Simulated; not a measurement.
## SnH2 (model cell, started as CdI2 type): following an unstable mode

Wanted: the energy along a soft mode of SnH2 (model cell, started as CdI2 type) and the structure at the end.

Calculated with an electronic-structure code; DFT PBEsol, scalar-relativistic, plane waves, PAW.

The structure was built from a prototype and need not be the compound's stable phase.

**1. Set-up**

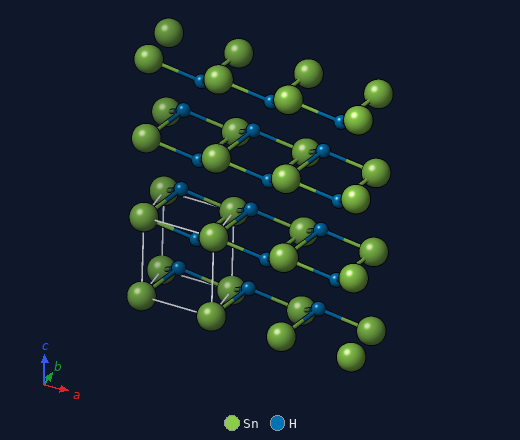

The cell as given, slightly off an axis (tin green, hydrogen blue). 3×1×3 cells are drawn. Bonds to atoms that aren't drawn are left out. Some periodic images of atoms are drawn too.

Structure file:

```cif
data_structure
_symmetry_space_group_name_H-M 'P 1'
_symmetry_Int_Tables_number 1
_cell_length_a 3.5966
_cell_length_b 3.5966
_cell_length_c 3.1407
_cell_angle_alpha 90.000
_cell_angle_beta 90.000
_cell_angle_gamma 120.000
_cell_volume 35.18
loop_
_atom_site_label
_atom_site_type_symbol
_atom_site_fract_x
_atom_site_fract_y
_atom_site_fract_z
_atom_site_occupancy
Sn1 Sn 0.00000 0.00000 0.00000 1
H2 H 0.33333 0.66667 0.21901 1
H3 H 0.66667 0.33333 0.78099 1
```

**2. The dispersion**

The cell comes from relaxations at this level that are not shown. Stability and thermal properties need the whole zone. Linear response on a 3×3×4 q mesh gives force constants as far as a supercell of that size would.

input.yaml

```yaml
crystal:
  lattice:
    - [3.5965558943, 0.0, 0.0]
    - [-1.7982779471, 3.1147087706, 0.0]
    - [0.0, 0.0, 3.1406510309]
  atoms:
    - { symbol: Sn, position: [0.0, 0.0, 0.0] }
    - { symbol: H, position: [0.3333333333, 0.6666666667, 0.219013677] }
    - { symbol: H, position: [0.6666666667, 0.3333333333, 0.780986323] }
kpoints:
  mp_grid: { grid: [15, 15, 16] }
hamiltonian:
  xc: pbesol
scf:
  occupations: { method: methfessel_paxton, width: 0.2 }
output:
  eigenvalues: true
phonons:
  method: dfpt
  qmesh: [3, 3, 4]
  temperatures: { t_max: 1000, t_step: 50 }
  qpath:
    path:
      - [[0.0, 0.0, 0.0], [0.5, 0.0, 0.0], [0.33333333, 0.33333333, 0.0], [0.0, 0.0, 0.0], [0.0, 0.0, 0.5], [0.5, 0.0, 0.5], [0.33333333, 0.33333333, 0.5], [0.0, 0.0, 0.5]]
      - [[0.5, 0.0, 0.5], [0.5, 0.0, 0.0]]
      - [[0.33333333, 0.33333333, 0.5], [0.33333333, 0.33333333, 0.0]]
    npoints: 10
```

Command:

```console
$ dft run input.yaml --threads 4 --pin off --max-ram 7168MiB --backend cpu --events-out ev --progress --plain --runs-dir out
```

Numbers of over 12 decimals in the logs are rounded to 6 here.

Log:

```text
Warning: phonons: the dynamical matrix that this run interpolates holds no multipole term above the dipole-dipole one, and a site of this crystal is no centre of inversion, so its interpolated transverse optical and acoustic branches and sound speeds can stay off near Gamma, and the density of states and the thermodynamics with them. What a run solves at a wave vector of phonons.qpoints, Gamma apart, where the deck admits one, is free of this, and under fd what a larger phonons.supercell samples
Engine: dft, aarch64-unknown-linux-gnu
Pseudopotentials: kind: paw
Pseudopotential: Sn, paw, valence charge 14, recommended cutoff 420 eV (normal), Sn.paw
Pseudopotential: H, paw, valence charge 1, recommended cutoff 420 eV (normal), H.paw
Functional definition: PBEsol
  exchange = pbesol_x
  correlation = pbesol_c
Crystal: 3 atoms, lattice volume = 35.182 Å³
Basis set: ecut = 420 eV, 659 PW (Γ), exchange–correlation on 50×50×48 points (8 copies of the dense FFT grid, shifted against one another)
Bands: 12, of which v1, the nominal top of the filled ones, is band 8 counted from 1 (7 counted from 0)
Symmetry: 12 space group operations
k-points: 376 of 3600
Non-local potential: Sn, projectors of the file, l = 0: 2, l = 1: 2, l = 2: 2, l = 3: 2
Non-local potential: H, projectors of the file, l = 0: 2, l = 1: 1
PAW form: soft (Blöchl's): semilocal exchange-correlation on the pseudo side does not see the compensation charge
PAW frozen core: Sn, regenerated for the run's functional, and the local potential with it (the file was generated under x = pbe(κ = 0.804, μ = 0.219515), c = pbe(β = 0.066725))
PAW one-centre angular grid: Sn, 590 points (default); XC on 64 Gauss nodes
PAW one-centre angular grid: H, 110 points (default); XC on 64 Gauss nodes
Initial density: superposition of atomic densities (neutral atoms: chi_scale 0, normalization atom), corrected by the library's trained network
Initial wavefunctions: pseudopotential atomic-orbital guess
Functional: x = pbesol(κ = 0.804, μ = 0.123457), c = pbesol(β = 0.046)
SCF iter   1: F=—  HF=-5979.805767 eV  |F-HF|=—  |Δ(HF+E_count)|=         —  Δρ=7.45e-3  dr2=1.64e-2  ethr=1.77e-3  ⟨swp⟩=4.9  Hψ=23819  notcnv=0
preconditioner: auto → none  [metal: Δε(μ)=0.041 eV  Ē_g=20.446 eV  σ=0.200 eV  W_gap=0.17  n_scr=8 (ndim 8)  ℏωp=25.0 eV  f_vac=0.000  D(μ)=0.42/eV (n_scr^D=0)  sad-step TF]
SCF iter   2: F=—  HF=-5979.800512 eV  |F-HF|=—  |Δ(HF+E_count)|=   5.26e-3  S|Δr|=    0.00e0  Δρ=3.87e-3  dr2=5.03e-3  ethr=1.02e-4  ⟨swp⟩=1.2  Hψ=7676  notcnv=0
SCF iter   3: F=—  HF=-5979.798637 eV  |F-HF|=—  |Δ(HF+E_count)|=   1.88e-3  S|Δr|=    0.00e0  Δρ=4.90e-4  dr2=3.95e-5  ethr=3.15e-5  ⟨swp⟩=2.8  Hψ=7159  notcnv=0
SCF iter   4: F=—  HF=-5979.798636 eV  |F-HF|=—  |Δ(HF+E_count)|=   1.10e-6  S|Δr|=    0.00e0  Δρ=2.72e-4  dr2=2.54e-5  ethr=2.47e-7  ⟨swp⟩=2.0  Hψ=7486  notcnv=0
SCF iter   5: F=—  HF=-5979.798620 eV  |F-HF|=—  |Δ(HF+E_count)|=   1.53e-5  S|Δr|=    0.00e0  Δρ=3.48e-5  dr2=3.61e-7  ethr=1.59e-7  ⟨swp⟩=2.0  Hψ=7378  notcnv=0
SCF iter   6: F=—  HF=-5979.798620 eV  |F-HF|=—  |Δ(HF+E_count)|=   2.19e-7  S|Δr|=    0.00e0  Δρ=1.09e-5  dr2=2.73e-8  ethr=2.25e-9  ⟨swp⟩=2.0  Hψ=7456  notcnv=0
SCF iter   7: F=—  HF=-5979.798620 eV  |F-HF|=—  |Δ(HF+E_count)|=   1.61e-8  S|Δr|=    0.00e0  Δρ=2.12e-6  dr2=1.09e-9  ethr=1.70e-10  ⟨swp⟩=2.1  Hψ=6881  notcnv=0
SCF iter   8: F=-5979.798620 eV  HF=-5979.798620 eV  |F-HF|=1.82e-12  |Δ(HF+E_count)|=  6.30e-10  S|Δr|=    0.00e0  Δρ=1.37e-7  dr2=2.77e-12  ethr=1.00e-12  ⟨swp⟩=5.2  Hψ=21824  notcnv=0
SCF 1 converged in 8 iterations: F = -5979.798620 eV  dr2 = 2.77e-12
  greatest PAW one-centre occupation: 0.992 electrons in one spin orbital (limit 2), on the Sn atom at site 0 (counted from 0), in its partial waves of l = 2
Initial density: read from a saved state, or passed on in memory by an earlier SCF of this step, an earlier step, the calling program or the single point that the run made first
iter 1 solved again at ethr=1.36e-7 eV; its pass at ethr=3.10e-3 eV (dr2=2.17e-5 eV) is discarded
SCF iter   1: F=—  HF=-5979.798620 eV  |F-HF|=—  |Δ(HF+E_count)|=         —  Δρ=4.33e-7  dr2=8.88e-11  ethr=1.36e-7  ⟨swp⟩=2.9  Hψ=35371  notcnv=0
eigensolver tolerance schedule: the retry pair's looser diagonalisation over-reported the residual by 244275.05 of it (diagonalisation noise at an unbounded share of the residual, at the tolerance the schedule requests for it); recorded, not acted on — ethr = c·dr2/N_el stays at c = 1.0e-1
preconditioner: auto → none  [metal: Δε(μ)=0.039 eV  Ē_g=20.468 eV  σ=0.200 eV  W_gap=0.16  n_scr=8 (ndim 8)  ℏωp=25.0 eV  f_vac=0.000  D(μ)=0.42/eV (n_scr^D=0)]
SCF iter   2: F=—  HF=-5979.798620 eV  |F-HF|=—  |Δ(HF+E_count)|=   2.50e-8  S|Δr|=    0.00e0  Δρ=4.25e-7  dr2=7.58e-11  ethr=1.00e-12  ⟨swp⟩=3.5  Hψ=10696  notcnv=0
SCF iter   3: F=—  HF=-5979.798620 eV  |F-HF|=—  |Δ(HF+E_count)|=  2.73e-11  S|Δr|=    0.00e0  Δρ=2.23e-7  dr2=2.00e-11  ethr=1.00e-12  ⟨swp⟩=1.0  Hψ=4512  notcnv=0
SCF iter   4: F=-5979.798620 eV  HF=-5979.798620 eV  |F-HF|=9.09e-13  |Δ(HF+E_count)|=  1.18e-11  S|Δr|=    0.00e0  Δρ=5.36e-8  dr2=1.06e-12  ethr=1.00e-12  ⟨swp⟩=3.1  Hψ=13729  notcnv=0
SCF 2 converged in 4 iterations: F = -5979.798620 eV  dr2 = 1.06e-12
phonons: the bands overlap, so this run is a metal and interpolates without the dipole-dipole term. If the crystal is really an insulator or semiconductor, its LO-TO splitting is missing
NSCF: frozen V_eff on 376 k-points
WARN: eigensolver did not converge in 5 slots of this pass, the one above among them; of largest residual over every band (k=8): 1 band(s) unlocked (lowest unlocked band 11, counted from 0; max residual 3.19e-4 eV among the unlocked bands, 3.19e-4 eV over every band); of lowest unlocked band (k=7): band 11
NSCF: frozen V_eff on 968 k-points
DFPT response loops at q = (0, 0, 0) (fractional): preconditioner auto → Kerker (q_TF=auto, 2.393 Å⁻¹) (partly filled bands, converged f_vac=0.000); β = 1.00, the filter's whole step (`scf.mixing.beta` (0.50) is not read by the response loops under this deck's `scf.mixing.preconditioner`; to damp them name `kerker` or `kerker_dos`, under which they read `scf.mixing.beta`, and type it under 1.00, their step now; both keys bind the ground state too); Broyden in place of MSR1
NSCF: frozen V_eff on 3840 k-points
DFPT response loops at q = (0, 0, 0.25) (fractional): mixed as the last ones told, above
NSCF: frozen V_eff on 1936 k-points
DFPT response loops at q = (0, 0, -0.5) (fractional): mixed as the last ones told, above
NSCF: frozen V_eff on 3840 k-points
DFPT response loops at q = (0, 0.333333, 0) (fractional): mixed as the last ones told, above
NSCF: frozen V_eff on 3840 k-points
DFPT response loops at q = (0, 0.333333, 0.25) (fractional): mixed as the last ones told, above
NSCF: frozen V_eff on 3840 k-points
DFPT response loops at q = (0, 0.333333, -0.5) (fractional): mixed as the last ones told, above
NSCF: frozen V_eff on 3840 k-points
DFPT response loops at q = (0, 0.333333, -0.25) (fractional): mixed as the last ones told, above
NSCF: frozen V_eff on 3630 k-points
DFPT response loops at q = (0.333333, 0.333333, 0) (fractional): mixed as the last ones told, above
NSCF: frozen V_eff on 7200 k-points
DFPT response loops at q = (0.333333, 0.333333, 0.25) (fractional): mixed as the last ones told, above
NSCF: frozen V_eff on 3630 k-points
DFPT response loops at q = (0.333333, 0.333333, -0.5) (fractional): mixed as the last ones told, above
SCF converged after 8 iterations
Stability not checked: this state was not tested for a lower state beside it, because cold or Methfessel-Paxton smearing, or corrected tetrahedra, fill the levels in a way that the test cannot read (fill_not_monotonic; see scf.lower_state_search)
Free energy (F): -5979.798620 eV
Harris-Foulkes:  -5979.798620 eV  (|F-HF|=1.82e-12)
Internal energy: -5979.798292 eV  (E = F + TS)
E sigma→0 (E₀):  -5979.798538 eV
Entropy (-TS):   -0.000328 eV (-0.109 meV/atom)
Fermi energy:    8.289051 eV
Step filling:    the computed levels leave a gap of 0.0032 eV = 0.0 smearing widths at the electron count; against every level under it full and every level over it empty, smearing changes F+E_penalty+E_count by -0.329 meV and its σ→0 estimate by -0.247 meV
--- Per-component energies (eV) ---
  E_band       = -109.298356
  E_kinetic    = 212.322686
  E_local      = -957.600475  (includes V_loc(G=0)·N_el)
  E_nonlocal   = -28.051176
  E_hartree    = 568.912310
  E_xc         = -396.830852
  E_vxc        = -119.731394  (∫ρ·V_xc dr)
  E_paw        = -4064.961151  (= ΣΔE_a)
  E_vpaw       = -354.060426  (= ΣTr[D̂ρ^β])
  E_aug_tail   = -0.002145  (compensation charges beyond the density's cutoff)
  E_ewald      = -1313.872329
  E_core_change = 0.284840  (= ΣΔE_core)
  E_smearing   = -0.000328  (= −TS)
  E_closure    = -0.000000  (closes the sum)
  Σ components = -5979.798620   (vs F -5979.798620, Δ=0.00e0)
--- Band table (eV; the first three rows and the last of 376) ---
  k-point 0: bands = [... 4 lower, -12.9443, -3.2824, 7.5550, 11.8186, 12.2061, 12.2061, 14.6591, 16.1721]
  k-point 1: bands = [... 4 lower, -12.9477, -3.2266, 7.4214, 11.8319, 12.2678, 12.2678, 13.8579, 16.5515]
  k-point 2: bands = [... 4 lower, -12.9572, -3.0595, 7.0040, 11.8402, 12.4498, 12.4498, 12.9677, 16.6984]
  k-point 375: bands = [... 4 lower, -12.8666, 4.1874, 4.1874, 4.2354, 6.7005, 10.1335, 10.1335, 19.9103]
--- Phonons (Γ-DFPT): 4 representative perturbations + reference (Σ response iterations 13) ---
  ASR residual: 2.372e-4 → 0.000e0 eV/Å²; symmetrization residual: 2.972e-7 eV/Å²
  ASR residual per site (eV/Å²): 2.37e-4 3.72e-5 3.72e-5
  Γ frequencies (cm⁻¹): -280.57 -280.57 0.00 0.00 0.00 454.36 780.91 815.16 815.16
--- Phonons (arbitrary-q DFPT): 10 irreducible q on the 3×3×4 mesh ---
  q = [0.0000, 0.0000, 0.0000] (star 1, of the zone-centre solve; hermiticity 3.95e-7, symmetrization 2.06e-10): -280.57 -280.57 -0.00 0.00 0.00 454.36 780.91 815.16 815.16
  q = [0.0000, 0.0000, 0.2500] (star 2, 4 solved perturbations in 5312 linear systems a pass and spin channel, the states on 1920 of 3600 k-point pairs; hermiticity 1.37e-7, symmetrization 4.61e-9): -106.88 -106.88 76.03 117.49 117.49 564.43 775.29 780.35 780.35
  q = [0.0000, 0.0000, -0.5000] (star 1, 4 solved perturbations in 2688 linear systems a pass and spin channel, the states on 968 of 3600 k-point pairs; hermiticity 1.18e-7, symmetrization 2.53e-9): -61.20 -61.20 120.85 314.28 314.28 681.02 762.14 796.85 796.85
  q = [0.0000, 0.3333, 0.0000] (star 6, 6 solved perturbations on 1920 of 3600 k-point pairs; hermiticity 6.54e-8, symmetrization 2.65e-10): 23.69 25.71 128.12 435.23 458.24 504.01 650.81 790.73 801.76
  q = [0.0000, 0.3333, 0.2500] (star 6, 6 solved perturbations on 1920 of 3600 k-point pairs; hermiticity 7.70e-8, symmetrization 1.93e-10): -23.61 69.30 112.14 337.37 504.04 555.26 676.95 779.81 791.00
  q = [0.0000, 0.3333, -0.5000] (star 6, 6 solved perturbations on 1920 of 3600 k-point pairs; hermiticity 7.99e-8, symmetrization 1.06e-10): -36.41 92.76 123.41 450.60 490.80 547.16 712.08 744.49 802.26
  q = [0.0000, 0.3333, -0.2500] (star 6, 6 solved perturbations on 1920 of 3600 k-point pairs; hermiticity 7.92e-8, symmetrization 1.83e-10): -20.65 57.44 125.67 317.64 518.31 550.69 694.08 754.71 783.26
  q = [0.3333, 0.3333, 0.0000] (star 2, 4 solved perturbations in 4892 linear systems a pass and spin channel, the states on 1815 of 3600 k-point pairs; hermiticity 5.64e-8, symmetrization 3.35e-9): -580.59 14.09 110.41 110.41 481.46 481.46 693.86 719.45 719.45
  q = [0.3333, 0.3333, 0.2500] (star 4, 4 solved perturbations in 9664 linear systems a pass and spin channel, the states on 3600 of 3600 k-point pairs; hermiticity 5.55e-8, symmetrization 2.97e-8): -215.11 97.94 97.94 102.29 414.59 414.59 670.60 741.12 741.12
  q = [0.3333, 0.3333, -0.5000] (star 2, 4 solved perturbations in 4892 linear systems a pass and spin channel, the states on 1815 of 3600 k-point pairs; hermiticity 7.62e-8, symmetrization 6.64e-9): -53.95 74.43 74.43 311.53 339.11 339.11 667.46 753.64 753.64
  sum rule: each row above includes the acoustic sum rule's correction from the zone centre's row sums; it moved no ω² by more than (3.17 cm⁻¹)²
  mesh force constants: q→R imaginary residual 0.00e0; ASR residual 2.372e-4 → 0.000e0 eV/Å²; symmetrization residual 2.220e-15 eV/Å²
  interpolated dispersion: 93 rows × 9 modes
  density of states and harmonic sums: on the 21×21×20 q-mesh, interpolated from the force constants of a 3×3×4 supercell (no non-analytic term)
  largest difference from the sums on the solved wave vectors: F 4.25e-2 eV, S 5.44e-5 and C_V 1.44e-5 eV/K
  zero-point energy: 0.226461 eV/cell   skipped modes (ω ≤ 0): 801, of them read as no rigid motion or as one in doubt: 798 (8.866e-1 modes/cell left out, lowest -580.59 cm⁻¹)   left out of the sums: 9.86e-2 of the cell's modes: C_V's classical limit lies that fraction below 3 k_B per atom; for a crystal, a wire or a layer, F and S can be off by more, and a phonons.interpolated_qmesh denser along its periods is the remedy for the sampling
```

Wall time 9.6 min (4 threads of Arm Neoverse V2, shared host); peak memory 3.6 GiB.

Reading the cycles: dr2 is the Hartree energy of the density residual (eV), the measure of convergence; HF is the Harris–Foulkes estimate of the energy, which meets the free energy F at convergence.

Numbers from this step:

- volume per atom: 11.73 Å³
- gap on the k-mesh: 0 eV
- sum-rule residual before enforcement: 2.37e-4 eV/Å²
- lowest frequency on the path: -580.6 cm⁻¹
- point group: -3m
- highest frequency on the path or at a solved wavevector: 856.4 cm⁻¹
- highest optical mode at the zone centre (no LO-TO term): 815.2 cm⁻¹
- lowest optical zone-centre mode: -280.6 cm⁻¹
- lowest mode on the q mesh (acoustic modes at Γ apart): -580.6 cm⁻¹

Frequencies (cm⁻¹) solved at each irreducible wavevector; negative means imaginary. Frequencies by wavevector, by row:

| q in reciprocal lattice units | star | mode 1 | mode 2 | mode 3 | mode 4 | mode 5 | mode 6 | mode 7 | mode 8 | mode 9 |
| --- | --- | --- | --- | --- | --- | --- | --- | --- | --- | --- |
| 0 0 0 | 1 | -280.6 | -280.6 | 0 | 0 | 0 | 454.4 | 780.9 | 815.2 | 815.2 |
| 0 0 0.25 | 2 | -106.9 | -106.9 | 76 | 117.5 | 117.5 | 564.4 | 775.3 | 780.4 | 780.4 |
| 0 0 -0.5 | 1 | -61.2 | -61.2 | 120.8 | 314.3 | 314.3 | 681 | 762.1 | 796.9 | 796.9 |
| 0 0.3333 0 | 6 | 23.7 | 25.7 | 128.1 | 435.2 | 458.2 | 504 | 650.8 | 790.7 | 801.8 |
| 0 0.3333 0.25 | 6 | -23.6 | 69.3 | 112.1 | 337.4 | 504 | 555.3 | 677 | 779.8 | 791 |
| 0 0.3333 -0.5 | 6 | -36.4 | 92.8 | 123.4 | 450.6 | 490.8 | 547.2 | 712.1 | 744.5 | 802.3 |
| 0 0.3333 -0.25 | 6 | -20.6 | 57.4 | 125.7 | 317.6 | 518.3 | 550.7 | 694.1 | 754.7 | 783.3 |
| 0.3333 0.3333 0 | 2 | -580.6 | 14.1 | 110.4 | 110.4 | 481.5 | 481.5 | 693.9 | 719.5 | 719.5 |
| 0.3333 0.3333 0.25 | 4 | -215.1 | 97.9 | 97.9 | 102.3 | 414.6 | 414.6 | 670.6 | 741.1 | 741.1 |
| 0.3333 0.3333 -0.5 | 2 | -54 | 74.4 | 74.4 | 311.5 | 339.1 | 339.1 | 667.5 | 753.6 | 753.6 |

Interpolated from a 3×3×4 q mesh. Phonon branches along the path, in cm⁻¹:

| point | branch 1 | branch 2 | branch 3 | branch 4 | branch 5 | branch 6 | branch 7 | branch 8 | branch 9 |
| --- | --- | --- | --- | --- | --- | --- | --- | --- | --- |
| Γ | -281 | -281 | 0 | 0 | 0 | 454 | 781 | 815 | 815 |
| M | 17 | 33 | 82 | 319 | 463 | 600 | 675 | 730 | 744 |
| K | -581 | 14 | 110 | 110 | 482 | 482 | 694 | 720 | 720 |
| Γ | -281 | -281 | 0 | 0 | 0 | 454 | 781 | 815 | 815 |
| A | -61 | -61 | 121 | 314 | 314 | 681 | 762 | 797 | 797 |
| L | -82 | -27 | 136 | 321 | 463 | 607 | 669 | 724 | 794 |
| H | -54 | 74 | 74 | 312 | 339 | 339 | 668 | 754 | 754 |
| A | -61 | -61 | 121 | 314 | 314 | 681 | 762 | 797 | 797 |
| jump to L | -82 | -27 | 136 | 321 | 463 | 607 | 669 | 724 | 794 |
| M | 17 | 33 | 82 | 319 | 463 | 600 | 675 | 730 | 744 |
| jump to H | -54 | 74 | 74 | 312 | 339 | 339 | 668 | 754 | 754 |
| K | -581 | 14 | 110 | 110 | 482 | 482 | 694 | 720 | 720 |

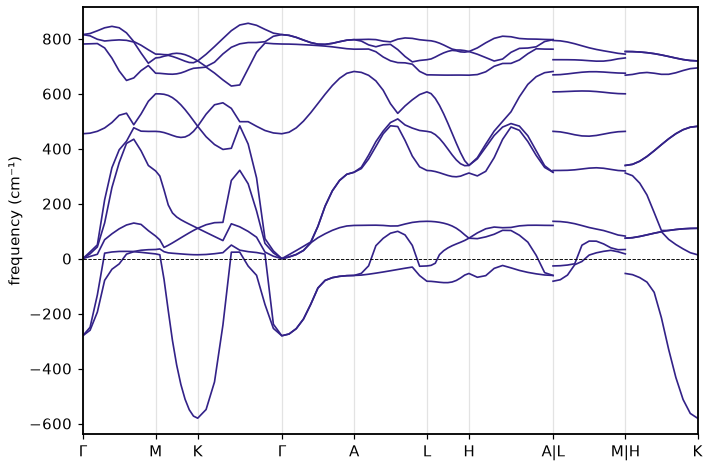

Phonon branches along the path.

Symmetry leaves 10 wavevectors to solve. The lowest mode among them, the acoustic zeros apart, lies at q = (0.333, 0.333, 0) and is imaginary, 580.6i cm⁻¹, so the energy falls along it.

**3. The mode frozen in, largest atomic shift 0 Å**

The mode followed lies at q = (0.333, 0.333, 0) with frequency 580.6i cm⁻¹, the softest among the wavevectors solved. At small amplitude the distorted cell has space group no. 147 by a symmetry search on the positions. The undistorted cell that holds it gives the zero of energy on the same k mesh.

System of this step: SnH2 (model cell, started as CdI2 type). The structure is trigonal, space group P-3m1 (No. 164). Conventional cell: a = 3.597 Å, b = 3.597 Å, c = 3.141 Å, α = 90.00°, β = 90.00°, γ = 120.00°. Nearest to Sn lie 6 H at 2.19 Å. Nearest to H lie 3 Sn at 2.19 Å. Farther neighbours are not listed.

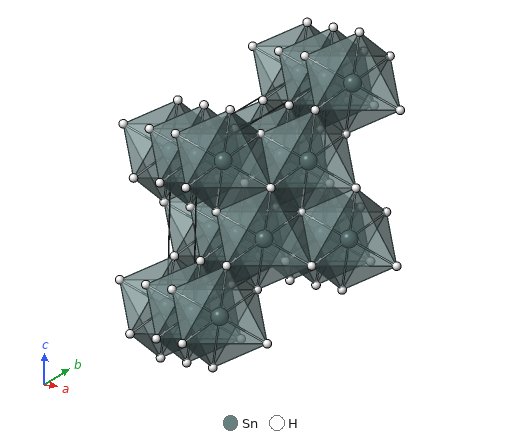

The cell of this step (tin teal, hydrogen white). 2×1×1 cells are drawn. Some periodic images of atoms are drawn too.

input.yaml

```yaml
crystal:
  lattice:
    - [0.0, 0.0, 3.1406510309]
    - [5.3948338414, 3.1147087706, 0.0]
    - [0.0, 6.2294175411, 0.0]
  atoms:
    - { symbol: Sn, position: [0.0, 0.3333333333, 0.3333333333] }
    - { symbol: Sn, position: [0.0, 0.6666666667, 0.6666666667] }
    - { symbol: Sn, position: [0.0, 0.0, 1.0] }
    - { symbol: H, position: [0.219013677, 0.0, 0.3333333333] }
    - { symbol: H, position: [0.219013677, 0.3333333333, 0.6666666667] }
    - { symbol: H, position: [0.219013677, 0.6666666667, 1.0] }
    - { symbol: H, position: [0.780986323, 0.3333333333, 1.0] }
    - { symbol: H, position: [0.780986323, 0.6666666667, 0.3333333333] }
    - { symbol: H, position: [0.780986323, 1.0, 0.6666666667] }
kpoints:
  mp_grid: { grid: [12, 9, 9] }
hamiltonian:
  xc: pbesol
scf:
  occupations: { method: methfessel_paxton, width: 0.2 }
output:
  forces: true
  stress: true
  eigenvalues: true
```

Log:

```text
[...]
Crystal: 9 atoms, lattice volume = 105.547 Å³
Basis set: ecut = 420 eV, 2075 PW (Γ), exchange–correlation on 48×90×90 points (8 copies of the dense FFT grid, shifted against one another)
Bands: 33, of which v1, the nominal top of the filled ones, is band 24 counted from 1 (23 counted from 0)
Symmetry: 36 space group operations
[...]
k-points: 119 of 972
[...]
k-point 0: bands = [... 20 lower, 2.5396, 2.5396, 7.5586, 11.8171, 12.2048, 12.2048, 14.6574, 14.8271, ... 5 higher]
  k-point 1: bands = [... 20 lower, 3.1746, 3.4963, 7.5156, 10.5662, 12.0010, 13.2429, 13.8735, 13.9479, ... 5 higher]
  k-point 2: bands = [... 20 lower, 3.9038, 4.7614, 7.3434, 9.1095, 11.5685, 12.6000, 13.0637, 14.0577, ... 5 higher]
  k-point 118: bands = [... 20 lower, 3.8337, 6.7074, 6.7074, 6.7074, 8.8517, 8.8517, 8.8517, 12.2568, ... 5 higher]
[key lines of the parts left out:]
SCF converged after 7 iterations
Free energy (F): -17939.377706 eV
Fermi energy:    8.384313 eV
P = ⅓ Tr σ = -0.0317 GPa (-0.317 kbar)
```

The job ended after 4.5 s (4 threads; peak memory 0.62 GiB; 17 s of CPU time).

This step gave:

| Quantity | Value |
| --- | --- |
| pressure | -0.03167 GPa |
| energy from the undistorted cell | 0 meV/atom |

The run ends at a pressure of -0.03 GPa, with forces up to 0.0070 eV/Å.

(Continued in part 2 of 3.)

[Logs are printed without paths, hosts, clocks, repeated set-up lines and the standing remarks that a program may print on its own settings, such as how far it seeks lower states.]

[Hosts, paths, dates, database ids (printed as entryN), source tags and the programs' standing remarks are cut or masked in the printed files.]
